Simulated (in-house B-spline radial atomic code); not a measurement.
All numbers are computed, not measured: scalar-relativistic (spin-free one-electron X2C) AM05, spin-polarised, spherical fractional occupations, Fermi nucleus, basis-set limit (an in-house B-spline radial code). The occupation of the 6d shell is varied from Ac ([Rn] 6d1 7s2 (high spin)) to Ac with charge -0.5 ([Rn] 6d1.5 7s2 (6d: 1.5 up, 0 down)), with spherical fractional occupations. Wanted, and plotted below: the total energy less the straight line between the end points, and the eigenvalue of 6d↑.

The curve is convex (below the straight line), with the largest deviation among the points computed, −0.14 eV, at 0.2. The eigenvalue, which is the slope of the energy (Janak's theorem), moves from −2.41 eV at 0 to −0.0812 eV at 0.5. Convexity is the mark of the delocalisation error, which puts fractional charges too low; for p, d and f shells the spherical spreading of the fraction adds to it. One end point is itself fractional, so the deviation from the line between whole numbers would be larger.

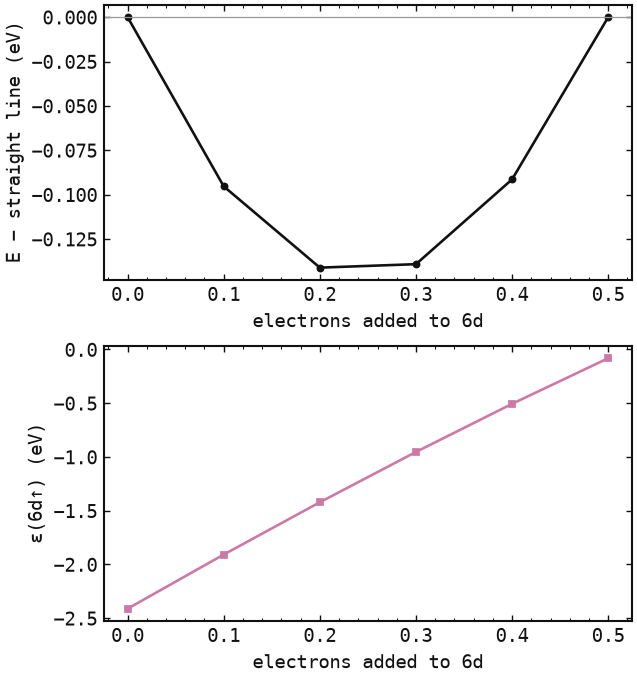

Run times: 6 timed runs behind this needed 0.26 to 0.58 s of wall time each (median 0.26 s), on one thread (processor not recorded).
